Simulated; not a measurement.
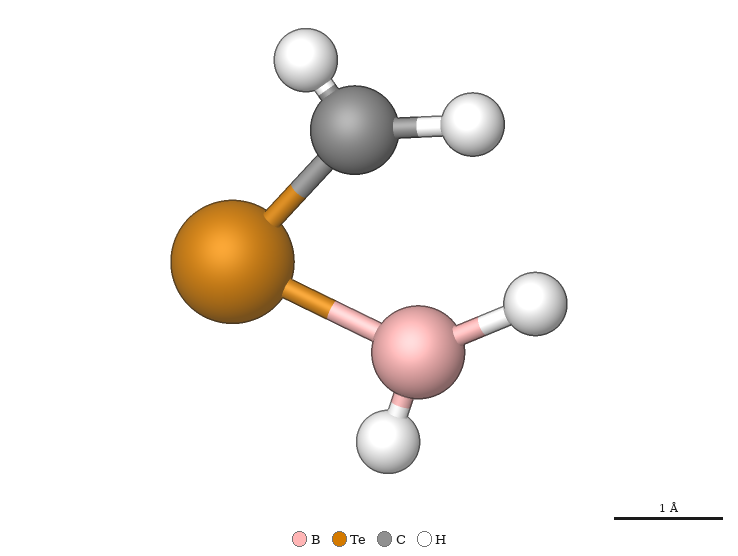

The picture shows the input geometry.

Input file:

```yaml
crystal:
  periodic: [false, false, false]
  atoms:
    - {symbol: B, position_ang: [-0.944178, 0.188782, -0.530962]}
    - {symbol: Te, position_ang: [-0.586158, -1.090520, 0.902488]}
    - {symbol: C, position_ang: [0.907070, -0.194081, 0.523313]}
    - {symbol: H, position_ang: [-1.825803, -0.049721, -0.609339]}
    - {symbol: H, position_ang: [-0.219315, 1.027682, -1.121404]}
    - {symbol: H, position_ang: [1.419135, -0.518687, 1.036698]}
    - {symbol: H, position_ang: [1.249250, 0.636546, -0.200794]}
basis:
  gaussian: {orbitals: def2-SVP}
total_charge: 1
hamiltonian: {xc: pbe, dispersion: d4}
relax: {f_tol: 0.03, max_steps: 250}
```

Command:

```sh
dft run in.yaml --threads 2 --pin off --events-out ev --progress --plain --max-ram 4352MiB
```

What the program printed (its end):

```
mean field -9057.63732546 eV, -332.8620322236 hartree, gradient 8.9e-6 eV, S^2 0.000000; 1 other end points of the search recorded, 0 dependent functions left out
the calculation of the forces begins
reference -9057.63735607 eV, -332.8620333485 hartree; 19, 19 occupied and 55, 55 virtual orbitals, 864 factors
Total energy: -9057.75007623 eV, -332.8661757378 hartree
Atom 0 at    -1.366138     0.266160    -0.762777 Å, force    -0.004340     0.005536     0.011137 eV/Å
Atom 1 at    -0.514843    -1.026606     0.865307 Å, force    -0.000183    -0.002717    -0.004525 eV/Å
Atom 2 at     1.320694    -0.266561     0.745827 Å, force     0.001943     0.000060     0.001419 eV/Å
Atom 3 at    -2.532913     0.093848    -1.009623 Å, force    -0.001916    -0.001561    -0.005095 eV/Å
Atom 4 at    -0.596417     1.042941    -1.272872 Å, force     0.003144    -0.002443    -0.001794 eV/Å
Atom 5 at     2.120730    -0.642701     1.410529 Å, force    -0.000879     0.004130     0.000309 eV/Å
Atom 6 at     1.568887     0.532919     0.023608 Å, force     0.002232    -0.003005    -0.001450 eV/Å
Dipole moment:     0.273604     0.288845    -0.197358 e Å
```

Time and hardware: the run behind this (7 atoms in its input) needed 6 s of wall time on 2 threads of Intel Xeon 6975P-C. The host was shared, so the time is rough. The program was a development build.
